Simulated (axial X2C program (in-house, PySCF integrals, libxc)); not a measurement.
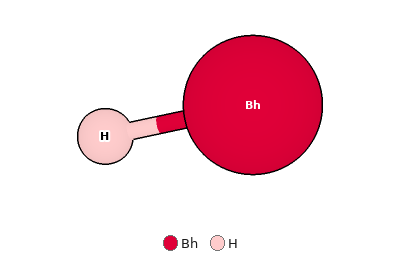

The molecule at the reference distance of 1.680 Å.

**BhH⁺: relativistic diatomic calculation**

System: BhH⁺, single determinant with Ω = 7/2 (not the lowest found).
Method: PBE0, two-component X2C with atomic mean-field Coulomb and Gaunt terms, Bh dyall-cv3z, H dyall-v3z (cores contracted) (axial X2C program (in-house, PySCF integrals, libxc)).

## Log
```
two-component X2C + atomic mean field  PBE0
basis functions 238  fitting functions 1036  grid points 5067
iter        total energy     max residual
   1     -41711.537794361     7.62e-06
   2     -41711.537794362     4.92e-06
converged
one-electron -56201.40583179  Coulomb 15164.58975240  exact exchange -160.64224145  xc functional -495.03177189  nuclear repulsion 33.70354855  atomic mean-field constant -52.75125018
```

## The points of the curve

| R (Å) | E (hartree) | dipole (D; origin at the first atom, positive when the second is positive) | highest filled (eV) | lowest empty (eV) |
| --- | --- | --- | --- | --- |
| 1.579 | −41711.535238 | −0.47 | −13.80 | −12.38 |
| 1.630 | −41711.537503 | −0.43 | −13.79 | −12.37 |
| 1.680 | −41711.537794 | −0.39 | −13.77 | −12.36 |
| 1.739 | −41711.536179 | −0.34 | −13.74 | −12.35 |
| 1.798 | −41711.532960 | −0.27 | −13.71 | −12.34 |

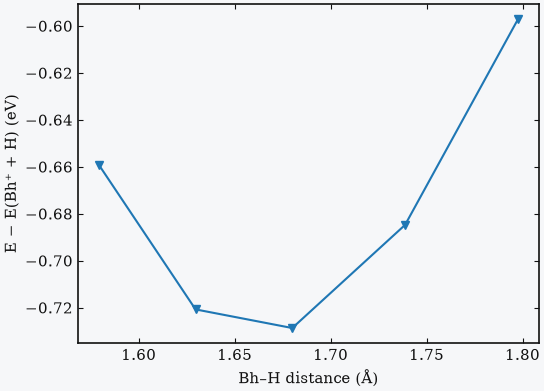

Energy at 5 bond lengths, for one set of occupations held fixed; the line joins the points. A polynomial of degree 3 through 5 points gives rₑ = 1.663 Å, ωₑ = 2211 cm⁻¹ and Bₑ = 6.073 cm⁻¹. The minimum lies 0.73 eV below Bh⁺ + H, each computed as one determinant at the same level.

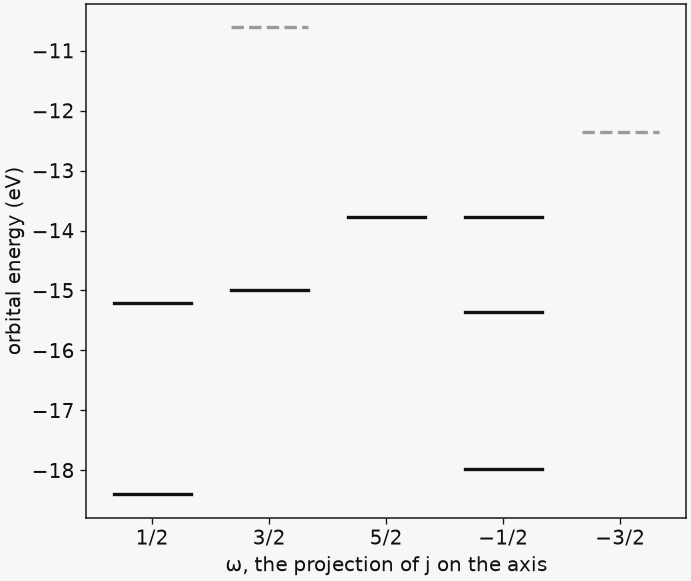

Orbital energies near the frontier at 1.68 Å, filled (solid) and empty (dashed). The highest filled spinor (−1/2; 50 % Bh d, 41 % Bh s) lies at −13.77 eV, the lowest empty one (−3/2; 100 % Bh d) at −12.36 eV.

## Input file
```
{"zs": [107, 1], "q": 1, "bas": ["dyall-cv3z", "dyall-v3z"], "levels": ["PBE0", "HF", "BLYP"], "cc": true, "r0": 1.73, "thr": -1.0, "nmax": 90, "npts": 10, "nst": 2, "ntry": 6}
```

The line is the task of a batch: nuclear charges, charge, bases, the levels to run, a first guess of the distance and further settings. This report covers PBE0 with spin-orbit coupling. The log is that of the reference distance 1.68 Å, started from orbitals converged before.

Launched within a batch (the task file carries these settings):
```bash
python <driver script> task.json out
```

## Results in brief

- outcome: converged
- bond length rₑ: 1.663 Å
- ωₑ: 2211 cm⁻¹
- energy at the minimum: −41711.53789 hartree
- depth below the fragments: 0.73 eV
- hardware: 1 thread of AMD EPYC (Zen 3), 24 GiB of memory available, shared host
- wall time: 10 s
- peak memory: 0.5 GiB

## Remarks

To bear in mind: 5 of the 10 points asked for were kept.
